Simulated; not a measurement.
## Electronic structure of C$_{7}$H$_{18}$N$_{4}$STi in real space

The calculation's input:

```
crystal:
  periodic: [false, false, false]
  atoms:
    - {symbol: Ti, position_ang: [0.039470, 0.004941, 0.458092]}
    - {symbol: N, position_ang: [0.210226, 0.024867, 2.429017]}
    - {symbol: C, position_ang: [0.315295, 0.036980, 3.635759]}
    - {symbol: S, position_ang: [0.455084, 0.051517, 5.225344]}
    - {symbol: N, position_ang: [1.731907, -0.096984, -0.386140]}
    - {symbol: C, position_ang: [2.700285, 0.873338, 0.093701]}
    - {symbol: C, position_ang: [2.246726, -1.016519, -1.374196]}
    - {symbol: H, position_ang: [3.584068, 0.384200, 0.569430]}
    - {symbol: H, position_ang: [2.242609, 1.536260, 0.860974]}
    - {symbol: H, position_ang: [3.079829, 1.525825, -0.729858]}
    - {symbol: H, position_ang: [1.456367, -1.725941, -1.688219]}
    - {symbol: H, position_ang: [2.607037, -0.480797, -2.286289]}
    - {symbol: H, position_ang: [3.113272, -1.606405, -0.986597]}
    - {symbol: N, position_ang: [-0.815741, 1.568918, -0.182245]}
    - {symbol: C, position_ang: [-2.062765, 1.887002, 0.491101]}
    - {symbol: C, position_ang: [-0.408087, 2.537583, -1.173334]}
    - {symbol: H, position_ang: [-2.012816, 2.865141, 1.027298]}
    - {symbol: H, position_ang: [-2.306485, 1.111179, 1.250423]}
    - {symbol: H, position_ang: [-2.920732, 1.938088, -0.222655]}
    - {symbol: H, position_ang: [0.547551, 2.230369, -1.641283]}
    - {symbol: H, position_ang: [-1.168784, 2.640302, -1.985509]}
    - {symbol: H, position_ang: [-0.271228, 3.555683, -0.732828]}
    - {symbol: N, position_ang: [-0.977658, -1.478067, -0.136269]}
    - {symbol: C, position_ang: [-0.548725, -2.752884, 0.412200]}
    - {symbol: C, position_ang: [-2.147208, -1.553894, -0.980526]}
    - {symbol: H, position_ang: [-1.341236, -3.228452, 1.038583]}
    - {symbol: H, position_ang: [0.343639, -2.618456, 1.062909]}
    - {symbol: H, position_ang: [-0.272182, -3.479812, -0.389734]}
    - {symbol: H, position_ang: [-2.415338, -0.547643, -1.357599]}
    - {symbol: H, position_ang: [-1.974217, -2.215194, -1.864555]}
    - {symbol: H, position_ang: [-3.030200, -1.971135, -0.437003]}
basis:
  gaussian: {orbitals: def2-TZVP, fitting: {mean_field: def2-universal-jkfit}, initial_orbitals: start.molden}
hamiltonian: {xc: pbe0, dispersion: d4}
scf: {omitted_lower_state_checks: [starts]}
output: {orbitals: {seedname: orbitals}}
```

Command:

```sh
dft run in.yaml --threads 2 --pin off --events-out ev --progress --plain --max-ram 31744MiB --backend cuda --devices 0, --max-vram 18GiB
```

Geometry: PBE-D4/def2-SVP.

Theory: RKS PBE0-D4/def2-TZVP.

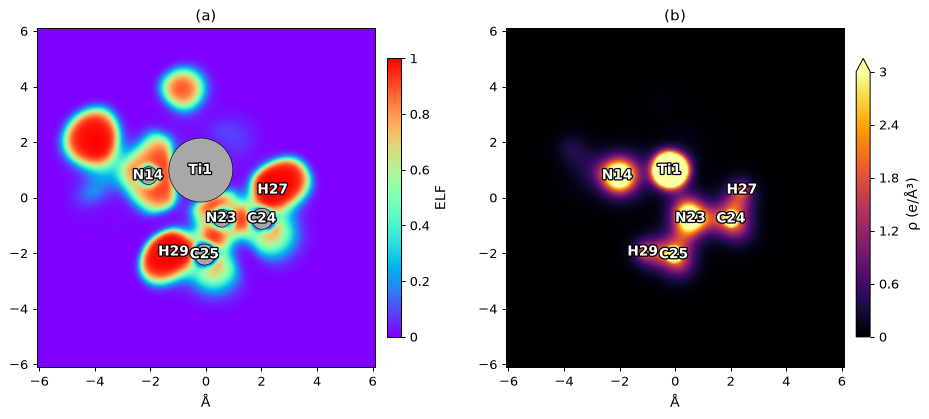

Figure 1. (a) electron localisation function; (b) electron density on the plane of atoms Ti1, N23 and C25. Grey discs cover the atomic cores in the ELF map.

**What does the map show?**

- The section cuts through Ti, N, C and H sites.
- Ti–N (1.89 Å): ρ is about 0.92 e/Å³ halfway; the ELF peaks at about 0.90 in the valence shell of N, 0.6 Å from its nucleus, and is about 0.35 at the midpoint.
- C–Ti (2.82 Å): the density is about 0.45 e/Å³ at the midpoint; the ELF is about 0.45 at the midpoint.
- C–H (1.11 Å): the density is about 1.9 e/Å³ at the midpoint; the ELF climbs to about 1 towards the hydrogen, as it does in any bond to H (a covalent bond by its length).

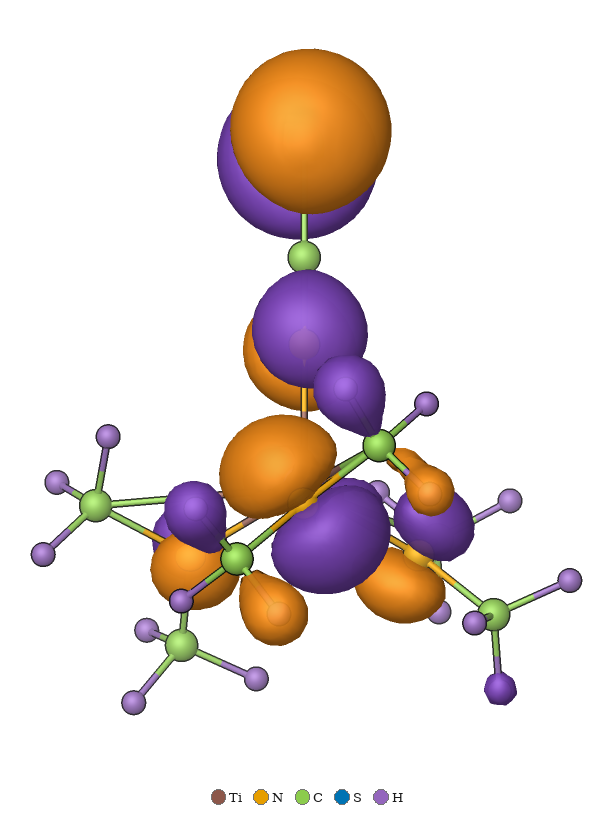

Figure 2. The HOMO at ±0.1 Å⁻³ᐟ² (orange and purple are the two phases), seen from one side.

**What is the character of this orbital?**

Its weight (Hirshfeld) is mainly on S4 (about 35 %), N14 (about 15 %), N2 (about 15 %) and Ti1 (about 5 %). It is one of a degenerate set, so its orientation is arbitrary. Its energy is −6.51 eV.

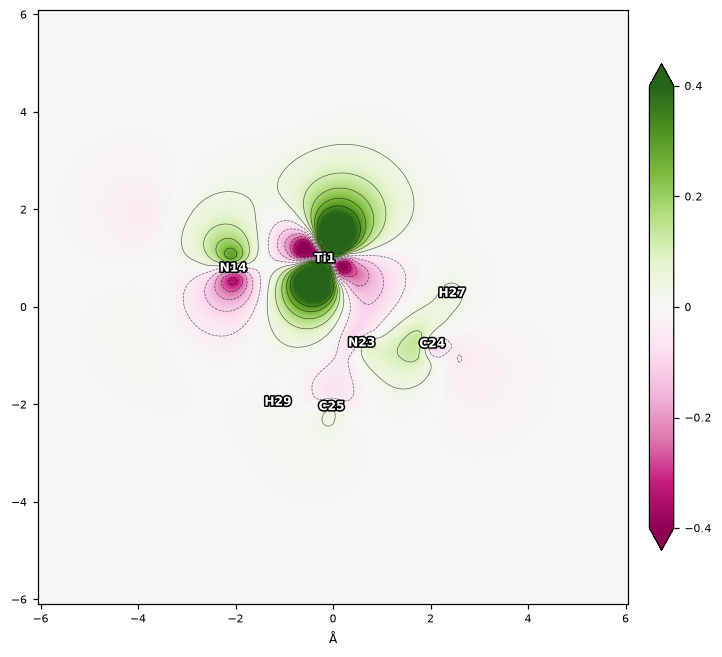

Figure 3. The LUMO on the plane of atoms Ti1, N23 and C25 (values in Å⁻³ᐟ²; the overall sign is arbitrary).

**Describe this orbital and give its energy.**

It lies mainly on Ti1 (about 60 %), C3 (about 10 %) and S4 (about 5 %). It is one of a degenerate set, so its orientation is arbitrary. Its energy is −1.37 eV.

Cost: the PBE0-D4/def2-TZVP single point behind this (31 atoms in its input) took 2.3 s on one NVIDIA H100 GPU, with 2 threads of AMD EPYC 7R13. The host and GPU were shared, and the program was a development build.
